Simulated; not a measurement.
# Numerical settings for Po³³⁺

Aim: see which numerical settings matter for the polonium ion Po33+. Each run changes a setting or two against a run with the defaults. The defaults are a mesh step of 0.008 in ln r, a mesh end at 40 bohr or more, Anderson mixing 0.5 over 9 steps and a tight residual threshold, with the energy settled to 1e-9 hartree as well; every run has a cap on iterations.

The numbers are computed with a radial shooting solver on a logarithmic mesh, Libxc functionals (Dirac Kohn-Sham, PBEsol, spin-unpolarised, spherical densities, point nucleus; open shells are shared between the two j in proportion to 2j + 1), except any that are marked as measured or tabulated.

## (1) The system

| Quantity | Value |
| --- | --- |
| element | polonium (Z = 84) |
| charge | +33 |
| electrons | 51 |
| configuration | [Kr] 4d10 4f5 |

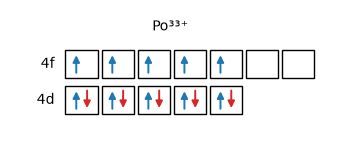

Occupation of the outer shells (arrows by Hund's rule).

In the logs a row gives level, spin channel, occupation and eigenvalue; Etot, Ekin, Encl (electron-nucleus), Eh (Hartree) and Exc are energies, all in hartree; err is the last residual, it the number of iterations.

## (2) Default settings

Input:

```text
Z 84
configuration [Kr] 4d10 4f5
relativity Dirac
functional pbe_sol,pbe_sol
spin unpolarised
j_filling average
nucleus point
c 137.035999084
max_iterations 66
```

Launch:

```
$ python run_ks.py task.json out
```

The same process makes all the runs of this session.

Output:

```text
1s1/2   1   2.0000       -3465.11515426
2s1/2   1   2.0000        -661.12555773
2p1/2   1   2.0000        -637.15539011
2p3/2   1   4.0000        -546.90828256
3s1/2   1   2.0000        -193.63246837
3p1/2   1   2.0000        -182.86945197
3p3/2   1   4.0000        -162.44005444
3d3/2   1   4.0000        -144.96999813
3d5/2   1   6.0000        -140.65468097
4s1/2   1   2.0000         -75.42460003
4p1/2   1   2.0000         -70.69811789
4p3/2   1   4.0000         -64.97685494
4d3/2   1   4.0000         -57.35580696
4d5/2   1   6.0000         -56.21209290
4f5/2   1   2.1429         -46.62930004
4f7/2   1   2.8571         -46.31710598
Etot -21670.744336810814
Ekin 25563.02409766033
Encl -52771.353262809105
Eh 5890.160754995922
Exc -352.5759266579638
err 2.6980827688682755e-09
it 14
```

Wall time 0.17 s (1 thread of Arm Neoverse N1, shared host); peak memory 0.24 GiB.

The top filled level is 4f7/2, -1260.4 eV.

From the orbitals of this run (lengths in bohr):

```csv
level,occupation,energy (eV),<r>,outermost maximum (interpolated),90 % within,nodes
3d5/2,6,-3827.4,0.1563,0.129,0.241,0
4s1/2,2,-2052.4,0.3551,0.343,0.506,3
4p1/2,2,-1923.8,0.3531,0.339,0.509,2
4p3/2,4,-1768.1,0.3817,0.367,0.548,2
4d3/2,4,-1560.7,0.3748,0.354,0.550,1
4d5/2,6,-1529.6,0.3830,0.362,0.561,1
4f5/2,2.14286,-1268.8,0.3599,0.303,0.544,0
4f7/2,2.85714,-1260.4,0.3635,0.307,0.548,0
```

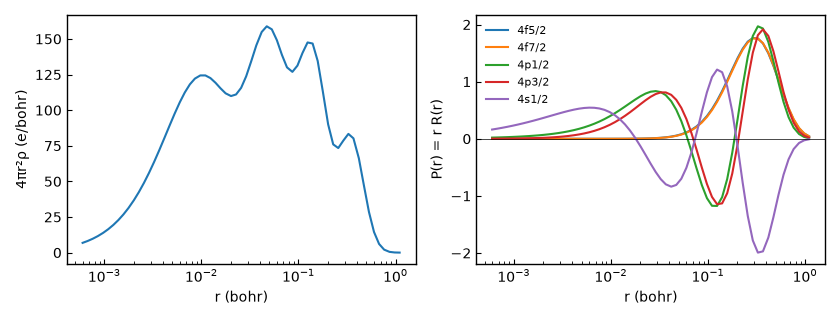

Left: shells in the radial density. Right: radial functions of the outer levels.

## (3) Mesh step in ln r 0.12

Changes since step 2:

```diff
@@ -8,2 +8,3 @@
 c 137.035999084
+mesh_step 0.12
 max_iterations 66
```

Output:

```text
Etot -8.653751758549189e+52
Ekin -1.7307503517098377e+53
Encl -8.713017369032851e+28
Eh 8.653751758549189e+52
Exc -2.0968106378268863e+35
err 1.23712160497786e+23
it 4
```

Wall time 0.01 s (1 thread of Arm Neoverse N1, shared host); peak memory 0.24 GiB.

An occupied level is unbound or could not be solved, so this is no valid solution, whatever the residual; it is left out below.

## (4) Mesh step in ln r 0.012

Changes since step 3:

```diff
@@ -8,3 +8,3 @@
 c 137.035999084
-mesh_step 0.12
+mesh_step 0.012
 max_iterations 66
```

Output:

```text
1s1/2   1   2.0000       -3465.11515426
2s1/2   1   2.0000        -661.12555773
2p1/2   1   2.0000        -637.15539011
2p3/2   1   4.0000        -546.90828256
3s1/2   1   2.0000        -193.63246838
3p1/2   1   2.0000        -182.86945197
3p3/2   1   4.0000        -162.44005444
3d3/2   1   4.0000        -144.96999813
3d5/2   1   6.0000        -140.65468097
4s1/2   1   2.0000         -75.42460002
4p1/2   1   2.0000         -70.69811789
4p3/2   1   4.0000         -64.97685494
4d3/2   1   4.0000         -57.35580696
4d5/2   1   6.0000         -56.21209290
4f5/2   1   2.1429         -46.62930004
4f7/2   1   2.8571         -46.31710598
Etot -21670.744336763943
Ekin 25563.024097672696
Encl -52771.353262694516
Eh 5890.16075491246
Exc -352.5759266545842
err 2.6981467021985497e-09
it 14
```

Wall time 0.12 s (1 thread of Arm Neoverse N1, shared host); peak memory 0.24 GiB.

Change of E against the default run: under 1e-4 mhartree.

## (5) Mesh step in ln r 0.005

Changes since step 4:

```diff
@@ -8,3 +8,3 @@
 c 137.035999084
-mesh_step 0.012
+mesh_step 0.005
 max_iterations 66
```

Output:

```text
1s1/2   1   2.0000       -3465.11515426
2s1/2   1   2.0000        -661.12555773
2p1/2   1   2.0000        -637.15539011
2p3/2   1   4.0000        -546.90828256
3s1/2   1   2.0000        -193.63246837
3p1/2   1   2.0000        -182.86945197
3p3/2   1   4.0000        -162.44005444
3d3/2   1   4.0000        -144.96999813
3d5/2   1   6.0000        -140.65468097
4s1/2   1   2.0000         -75.42460003
4p1/2   1   2.0000         -70.69811789
4p3/2   1   4.0000         -64.97685494
4d3/2   1   4.0000         -57.35580696
4d5/2   1   6.0000         -56.21209290
4f5/2   1   2.1429         -46.62930004
4f7/2   1   2.8571         -46.31710598
Etot -21670.744336815394
Ekin 25563.02410112085
Encl -52771.35326628205
Eh 5890.160755004104
Exc -352.57592665829674
err 2.6981229382037083e-09
it 14
```

Wall time 0.26 s (1 thread of Arm Neoverse N1, shared host); peak memory 0.24 GiB.

Change of E against the default run: under 1e-4 mhartree.

## (6) Mesh end (bohr) 20

Changes since step 5:

```diff
@@ -8,3 +8,3 @@
 c 137.035999084
-mesh_step 0.005
+mesh_end 20
 max_iterations 66
```

Output:

```text
1s1/2   1   2.0000       -3465.11515426
2s1/2   1   2.0000        -661.12555773
2p1/2   1   2.0000        -637.15539011
2p3/2   1   4.0000        -546.90828256
3s1/2   1   2.0000        -193.63246837
3p1/2   1   2.0000        -182.86945197
3p3/2   1   4.0000        -162.44005444
3d3/2   1   4.0000        -144.96999813
3d5/2   1   6.0000        -140.65468097
4s1/2   1   2.0000         -75.42460003
4p1/2   1   2.0000         -70.69811789
4p3/2   1   4.0000         -64.97685494
4d3/2   1   4.0000         -57.35580696
4d5/2   1   6.0000         -56.21209290
4f5/2   1   2.1429         -46.62930004
4f7/2   1   2.8571         -46.31710598
Etot -21670.744336810767
Ekin 25563.024101229443
Encl -52771.353266378195
Eh 5890.160754995958
Exc -352.57592665797364
err 2.698326553032452e-09
it 14
```

Wall time 0.17 s (1 thread of Arm Neoverse N1, shared host); peak memory 0.24 GiB.

Change of E against the default run: under 1e-4 mhartree.

## (7) Mesh end (bohr) 400

Changes since step 6:

```diff
@@ -8,3 +8,3 @@
 c 137.035999084
-mesh_end 20
+mesh_end 400
 max_iterations 66
```

Output:

```text
1s1/2   1   2.0000       -3465.11515426
2s1/2   1   2.0000        -661.12555773
2p1/2   1   2.0000        -637.15539011
2p3/2   1   4.0000        -546.90828256
3s1/2   1   2.0000        -193.63246837
3p1/2   1   2.0000        -182.86945197
3p3/2   1   4.0000        -162.44005444
3d3/2   1   4.0000        -144.96999813
3d5/2   1   6.0000        -140.65468097
4s1/2   1   2.0000         -75.42460003
4p1/2   1   2.0000         -70.69811789
4p3/2   1   4.0000         -64.97685494
4d3/2   1   4.0000         -57.35580696
4d5/2   1   6.0000         -56.21209290
4f5/2   1   2.1429         -46.62930004
4f7/2   1   2.8571         -46.31710598
Etot -21670.7443368108
Ekin 25563.024098640646
Encl -52771.353263789366
Eh 5890.1607549958835
Exc -352.57592665796074
err 2.698398056982978e-09
it 14
```

Run time: 0.18 s. Hardware: 1 thread of Arm Neoverse N1, shared host; peak memory 0.24 GiB.

Change of E against the default run: under 1e-4 mhartree.

## (8) Residual threshold 1e-05

Changes since step 7:

```diff
@@ -8,3 +8,3 @@
 c 137.035999084
-mesh_end 400
+threshold 1e-05
 max_iterations 66
```

Output:

```text
1s1/2   1   2.0000       -3465.11510852
2s1/2   1   2.0000        -661.12551271
2p1/2   1   2.0000        -637.15534474
2p3/2   1   4.0000        -546.90823740
3s1/2   1   2.0000        -193.63242980
3p1/2   1   2.0000        -182.86941254
3p3/2   1   4.0000        -162.44001647
3d3/2   1   4.0000        -144.96995796
3d5/2   1   6.0000        -140.65464119
4s1/2   1   2.0000         -75.42457730
4p1/2   1   2.0000         -70.69809495
4p3/2   1   4.0000         -64.97683416
4d3/2   1   4.0000         -57.35578549
4d5/2   1   6.0000         -56.21207201
4f5/2   1   2.1429         -46.62927714
4f7/2   1   2.8571         -46.31708335
Etot -21670.74433681076
Ekin 25563.022748717252
Encl -52771.35134336208
Eh 5890.160160308829
Exc -352.57590247475594
err 4.809302374419337e-05
it 9
```

Wall time 0.14 s (1 thread of Arm Neoverse N1, shared host); peak memory 0.24 GiB.

Change of E against the default run: under 1e-4 mhartree.

## (9) Residual threshold 1e-13

Changes since step 8:

```diff
@@ -8,3 +8,3 @@
 c 137.035999084
-threshold 1e-05
+threshold 1e-13
 max_iterations 66
```

Output:

```text
1s1/2   1   2.0000       -3465.11515426
2s1/2   1   2.0000        -661.12555773
2p1/2   1   2.0000        -637.15539011
2p3/2   1   4.0000        -546.90828256
3s1/2   1   2.0000        -193.63246838
3p1/2   1   2.0000        -182.86945197
3p3/2   1   4.0000        -162.44005444
3d3/2   1   4.0000        -144.96999813
3d5/2   1   6.0000        -140.65468097
4s1/2   1   2.0000         -75.42460003
4p1/2   1   2.0000         -70.69811789
4p3/2   1   4.0000         -64.97685494
4d3/2   1   4.0000         -57.35580696
4d5/2   1   6.0000         -56.21209290
4f5/2   1   2.1429         -46.62930004
4f7/2   1   2.8571         -46.31710598
Etot -21670.74433681074
Ekin 25563.024097648602
Encl -52771.3532627787
Eh 5890.160754976552
Exc -352.5759266571977
err 2.4706752076121353e-13
it 19
```

It took 0.2 s on 1 thread of Arm Neoverse N1, shared host; peak memory 0.24 GiB.

Change of E against the default run: under 1e-4 mhartree.

## (10) Mixing 1

Changes since step 9:

```diff
@@ -8,3 +8,3 @@
 c 137.035999084
-threshold 1e-13
+mixing 1
 max_iterations 66
```

Output:

```text
1s1/2   1   2.0000       -3465.11515427
2s1/2   1   2.0000        -661.12555774
2p1/2   1   2.0000        -637.15539012
2p3/2   1   4.0000        -546.90828257
3s1/2   1   2.0000        -193.63246839
3p1/2   1   2.0000        -182.86945198
3p3/2   1   4.0000        -162.44005445
3d3/2   1   4.0000        -144.96999814
3d5/2   1   6.0000        -140.65468099
4s1/2   1   2.0000         -75.42460003
4p1/2   1   2.0000         -70.69811790
4p3/2   1   4.0000         -64.97685494
4d3/2   1   4.0000         -57.35580697
4d5/2   1   6.0000         -56.21209291
4f5/2   1   2.1429         -46.62930004
4f7/2   1   2.8571         -46.31710599
Etot -21670.744336810872
Ekin 25563.024098017973
Encl -52771.3532633119
Eh 5890.160755147135
Exc -352.57592666407857
err 1.3054901400217259e-08
it 10
```

Wall time 0.14 s (1 thread of Arm Neoverse N1, shared host); peak memory 0.24 GiB.

Change of E against the default run: under 1e-4 mhartree.

## (11) Mixing history 1, mixing 0.8

Changes since step 10:

```diff
@@ -8,3 +8,4 @@
 c 137.035999084
-mixing 1
+history 1
+mixing 0.8
 max_iterations 66
```

Output:

```text
1s1/2   1   2.0000       -3465.11515427
2s1/2   1   2.0000        -661.12555774
2p1/2   1   2.0000        -637.15539011
2p3/2   1   4.0000        -546.90828256
3s1/2   1   2.0000        -193.63246838
3p1/2   1   2.0000        -182.86945198
3p3/2   1   4.0000        -162.44005444
3d3/2   1   4.0000        -144.96999814
3d5/2   1   6.0000        -140.65468098
4s1/2   1   2.0000         -75.42460003
4p1/2   1   2.0000         -70.69811790
4p3/2   1   4.0000         -64.97685494
4d3/2   1   4.0000         -57.35580697
4d5/2   1   6.0000         -56.21209291
4f5/2   1   2.1429         -46.62930004
4f7/2   1   2.8571         -46.31710599
Etot -21670.74433681086
Ekin 25563.02409764896
Encl -52771.35326278114
Eh 5890.160754978693
Exc -352.5759266573756
err 7.0888085392808675e-09
it 15
```

It took 0.17 s on 1 thread of Arm Neoverse N1, shared host; peak memory 0.24 GiB.

Change of E against the default run: under 1e-4 mhartree.

## (12) Mixing history 1, mixing 0.5

Changes since step 11:

```diff
@@ -9,3 +9,3 @@
 history 1
-mixing 0.8
+mixing 0.5
 max_iterations 66
```

Output:

```text
1s1/2   1   2.0000       -3465.11515428
2s1/2   1   2.0000        -661.12555774
2p1/2   1   2.0000        -637.15539012
2p3/2   1   4.0000        -546.90828257
3s1/2   1   2.0000        -193.63246838
3p1/2   1   2.0000        -182.86945198
3p3/2   1   4.0000        -162.44005445
3d3/2   1   4.0000        -144.96999814
3d5/2   1   6.0000        -140.65468098
4s1/2   1   2.0000         -75.42460003
4p1/2   1   2.0000         -70.69811790
4p3/2   1   4.0000         -64.97685495
4d3/2   1   4.0000         -57.35580697
4d5/2   1   6.0000         -56.21209291
4f5/2   1   2.1429         -46.62930005
4f7/2   1   2.8571         -46.31710599
Etot -21670.744336810807
Ekin 25563.024097682126
Encl -52771.353262815814
Eh 5890.160754980465
Exc -352.57592665758557
err 9.49964040844332e-09
it 32
```

It took 0.31 s on 1 thread of Arm Neoverse N1, shared host; peak memory 0.24 GiB.

Change of E against the default run: under 1e-4 mhartree.

## (13) Mixing history 20

Changes since step 12:

```diff
@@ -8,4 +8,3 @@
 c 137.035999084
-history 1
-mixing 0.5
+history 20
 max_iterations 66
```

Output:

```text
1s1/2   1   2.0000       -3465.11515425
2s1/2   1   2.0000        -661.12555772
2p1/2   1   2.0000        -637.15539009
2p3/2   1   4.0000        -546.90828254
3s1/2   1   2.0000        -193.63246836
3p1/2   1   2.0000        -182.86945196
3p3/2   1   4.0000        -162.44005443
3d3/2   1   4.0000        -144.96999812
3d5/2   1   6.0000        -140.65468096
4s1/2   1   2.0000         -75.42460002
4p1/2   1   2.0000         -70.69811788
4p3/2   1   4.0000         -64.97685493
4d3/2   1   4.0000         -57.35580695
4d5/2   1   6.0000         -56.21209289
4f5/2   1   2.1429         -46.62930003
4f7/2   1   2.8571         -46.31710597
Etot -21670.74433681079
Ekin 25563.024097243462
Encl -52771.35326220098
Eh 5890.160754796608
Exc -352.5759266498777
err 1.4959212573271422e-08
it 20
```

Wall time 0.22 s (1 thread of Arm Neoverse N1, shared host); peak memory 0.24 GiB.

Change of E against the default run: under 1e-4 mhartree.

## (14) Iteration cap 5

Changes since step 13:

```diff
@@ -8,3 +8,2 @@
 c 137.035999084
-history 20
-max_iterations 66
+max_iterations 5
```

Output:

```text
1s1/2   1   2.0000       -3465.22318921
2s1/2   1   2.0000        -661.24183298
2p1/2   1   2.0000        -637.27188554
2p3/2   1   4.0000        -547.02532358
3s1/2   1   2.0000        -193.73485484
3p1/2   1   2.0000        -182.97431329
3p3/2   1   4.0000        -162.54069592
3d3/2   1   4.0000        -145.07719406
3d5/2   1   6.0000        -140.76085071
4s1/2   1   2.0000         -75.48425229
4p1/2   1   2.0000         -70.75832647
4p3/2   1   4.0000         -65.03256145
4d3/2   1   4.0000         -57.41302035
4d5/2   1   6.0000         -56.26809345
4f5/2   1   2.1429         -46.68989607
4f7/2   1   2.8571         -46.37704879
Etot -21670.74387041651
Ekin 25566.06667780375
Encl -52775.701689511654
Eh 5891.522329933616
Exc -352.63118864222076
err 0.12150832357775024
it 5
```

It took 0.07 s on 1 thread of Arm Neoverse N1, shared host; peak memory 0.24 GiB.

The run did not meet its threshold, so it is not used.

## (15) Results

```csv
setting,mesh points,iterations,converged,change of E (mhartree),time
Default settings,2476,14,yes,0,0.17 s
mesh step in ln r 0.12,166,4,no,-,0.01 s
mesh step in ln r 0.012,1651,14,yes,0,0.12 s
mesh step in ln r 0.005,3962,14,yes,0,0.26 s
mesh end (bohr) 20,2390,14,yes,0,0.17 s
mesh end (bohr) 400,2764,14,yes,0,0.18 s
residual threshold 1e-05,2476,9,yes,0,0.14 s
residual threshold 1e-13,2476,19,yes,0,0.2 s
mixing 1,2476,10,yes,0,0.14 s
"mixing history 1, mixing 0.8",2476,15,yes,0,0.17 s
"mixing history 1, mixing 0.5",2476,32,yes,0,0.31 s
mixing history 20,2476,20,yes,0,0.22 s
iteration cap 5,2476,5,no,-,0.07 s
```

What this shows: A zero stands for a change under the printed digits. No run that converges misses the default energy by more than 1 mhartree. Not converged or rejected: mesh step in ln r 0.12; iteration cap 5.
